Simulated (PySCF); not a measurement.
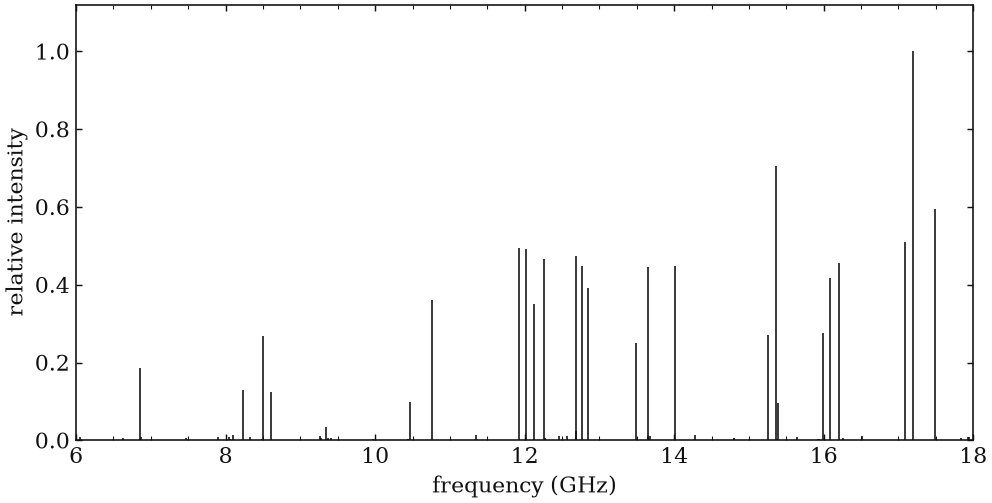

Simulated rotational absorption lines between 6 and 18 GHz at 5 K: rigid rotor with the equilibrium constants and dipole of one optimised conformer (PBE0-D3(BJ)/def2-SVP, PySCF 2.14.0), commonest isotopes; no centrifugal distortion, hyperfine structure, internal rotation or nuclear-spin weights; lines within 1 MHz of each other are summed.

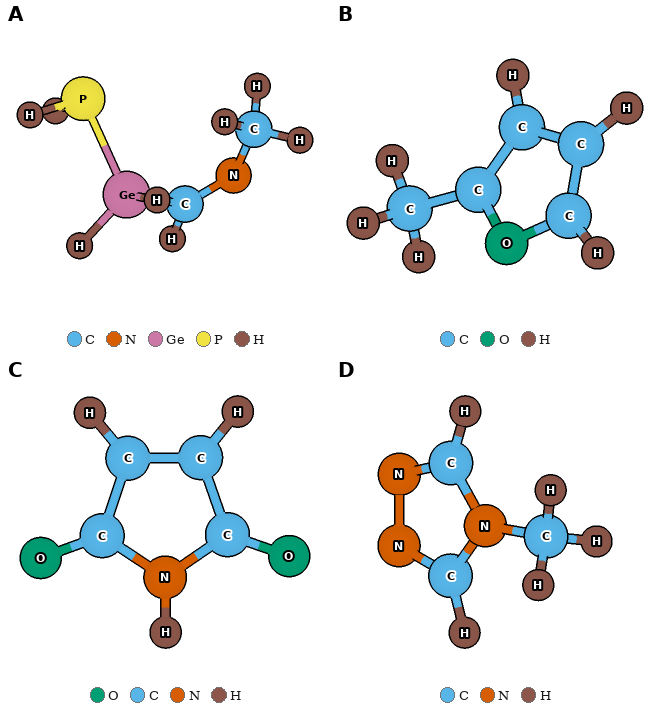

### Which molecule gives this spectrum? Choose among the lettered structures.

Structure C, C₄H₃NO₂ (maleimide), SMILES O=C1C=CC(=O)N1. Rotational constants A, B, C = 6.847, 2.370, 1.760 GHz, |μa|, |μb|, |μc| = 0.00, 1.40, 0.00 D.

Known limits of this run: coarse grid, loose stop and no frequency check, small forces are noise and the end may be a saddle.

Timing: 4 timed runs behind this (PBE0-D3(BJ)/def2-SVP geometry optimisation; inputs of 10 to 13 atoms) needed 30 s to 2.6 min of wall time each, on one thread (processor not recorded).
